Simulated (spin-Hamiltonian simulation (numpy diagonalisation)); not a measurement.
# Magnetometry of isolated spins: Fe³⁺

Computed from a spin Hamiltonian for Fe³⁺ in a powder, as isolated centres without exchange between them. Spin S = 5/2; g = 2.0104; D = 980 MHz; a cubic term a = 379 MHz. χ is taken as moment over field at 0.5 T.

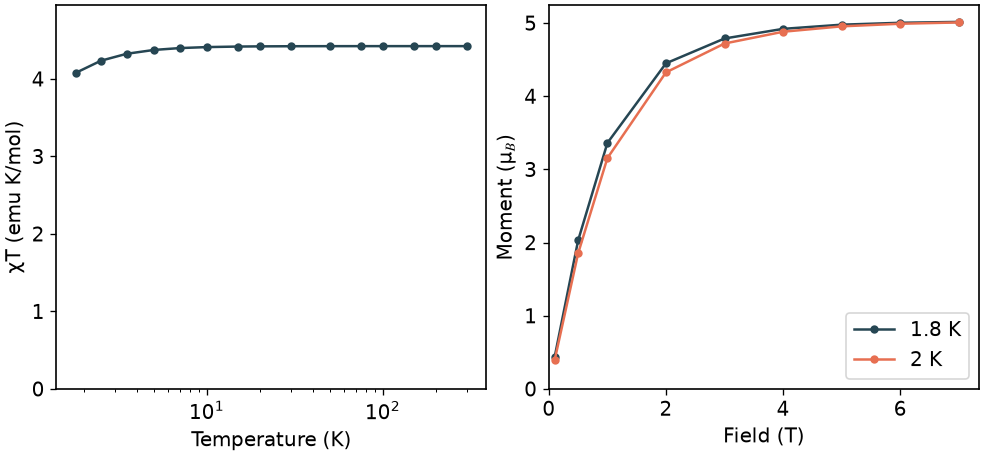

At 300 K χT is 4.422 emu K/mol, an effective moment of 5.95 μ_B. Free spins with S = 5/2 and these g values give the same: N_A μ_B² g² S(S + 1)/3k_B = 4.422. On cooling to 1.8 K it falls by 7.8 %. The field of 0.5 T used here begins to saturate the spins at such temperatures, which accounts for it. At 1.8 K and 7 T the moment is 5.02 μ_B, close to the saturation value g S = 5.03 μ_B.
